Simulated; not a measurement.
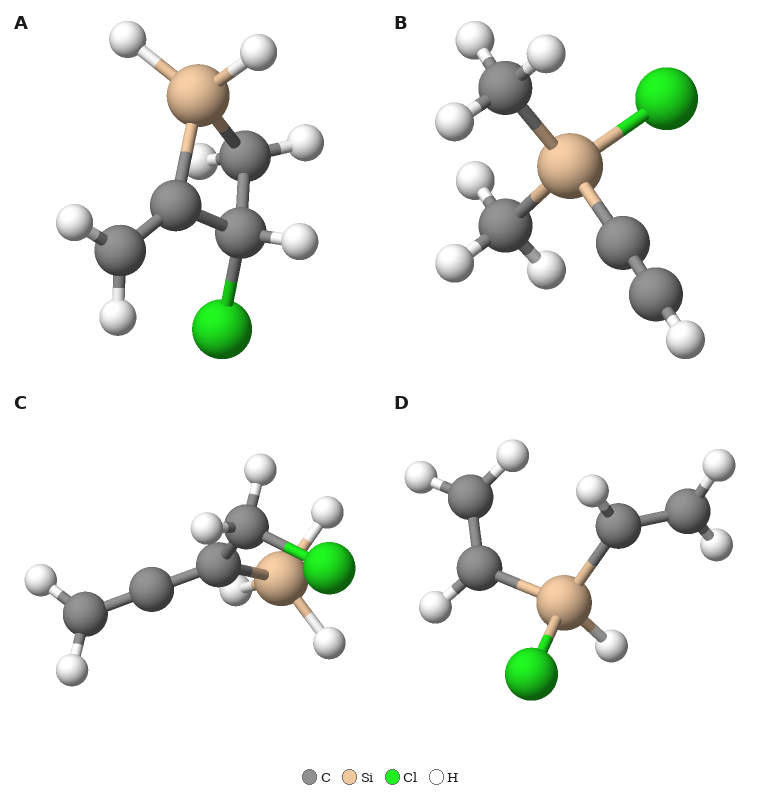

```sh
dft run in.yaml --threads 2 --pin off --events-out ev --progress --plain --max-ram 22528MiB --backend cuda --devices 0, --max-vram 18GiB
```

```yaml
crystal:
  periodic: [false, false, false]
  atoms:
    - {symbol: C, position_ang: [-1.411846, -1.385301, -0.644917]}
    - {symbol: C, position_ang: [-0.646553, -0.354009, -0.330150]}
    - {symbol: Si, position_ang: [0.538586, 0.868125, -1.112571]}
    - {symbol: C, position_ang: [1.211784, 0.687664, 0.651467]}
    - {symbol: C, position_ang: [-0.149000, 0.080951, 1.033746]}
    - {symbol: Cl, position_ang: [-0.113282, -1.183477, 2.301327]}
    - {symbol: H, position_ang: [-1.807243, -2.047592, 0.121281]}
    - {symbol: H, position_ang: [-1.654681, -1.618648, -1.675630]}
    - {symbol: H, position_ang: [-0.043540, 2.198233, -1.433972]}
    - {symbol: H, position_ang: [1.383399, 0.415758, -2.248086]}
    - {symbol: H, position_ang: [1.536205, 1.531300, 1.256753]}
    - {symbol: H, position_ang: [1.983019, -0.085928, 0.662406]}
    - {symbol: H, position_ang: [-0.806347, 0.858127, 1.433344]}
basis:
  gaussian: {orbitals: def2-TZVPP}
hamiltonian: {xc: pbe, dispersion: d4}
output: {forces: true, orbitals: {seedname: orbitals}}
```

Question: Which panel shows the molecule in this file?

Answer: A. The file holds C4H7ClSi, `C=C1[SiH2]C[C@@H]1Cl`.

Cost: 4 timed runs behind this (inputs of 13 atoms) took 3.8 to 38 s of wall time each, on 2 threads of AMD EPYC 7R13, plus one NVIDIA H100 GPU for 2 of the runs. The hosts and some GPUs were shared, and the program was a development build.
